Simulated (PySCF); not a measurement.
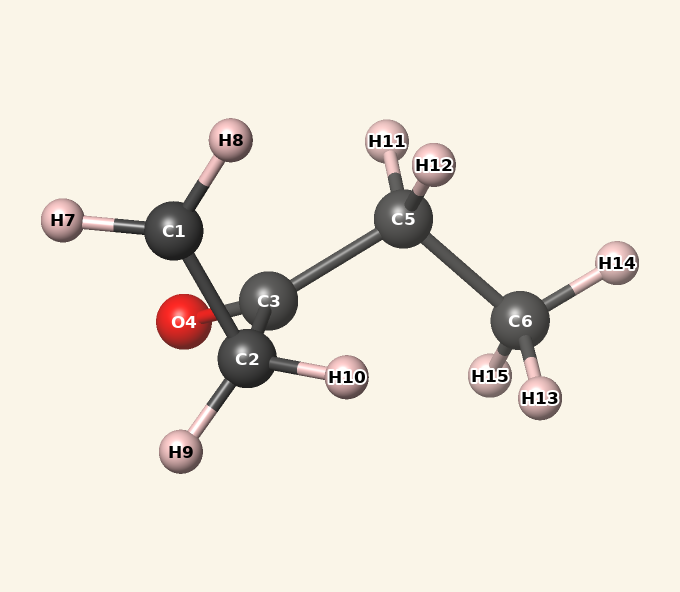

State: neutral, doublet. The computed structure is the end point of a GFN2-xTB optimisation. No frequency run is at hand to confirm it as a minimum. Level of theory: UKS B3LYP, pcH-1 on C H O, non-relativistic (PySCF 2.14.0). Fermi-contact and spin-dipolar terms alone, no spin-orbit part.

Question. Which nucleus has the largest dipolar (anisotropic) hyperfine coupling?

Answer. 13C at C1: principal values −73.4, −72.1, 145.5 MHz.

List the isotropic and dipolar parts for the nuclei with the largest dipolar parts, one of each equivalent set.

```
atom  isotope  a_iso (MHz)   dipolar part (MHz)
  C1      13C         78.2  −73.4, −72.1, 145.5
  O4      17O        −10.1    −50.9, 22.7, 28.3
  H8       1H        −58.1     −35.6, 0.3, 35.3
  H7       1H        −57.8     −35.2, 0.1, 35.1
  C3      13C         64.6    −14.7, −3.2, 17.9
 H10       1H         44.4      −4.1, −3.6, 7.8
  H9       1H         30.2      −4.5, −2.7, 7.3
  C2      13C        −22.5      −4.6, −1.2, 5.8
```

Timing: the PySCF run behind this (15 atoms in its input) took 92 s of wall time on one thread of AMD EPYC, with a peak memory of 0.96 GiB. The host was shared, so the time is rough.
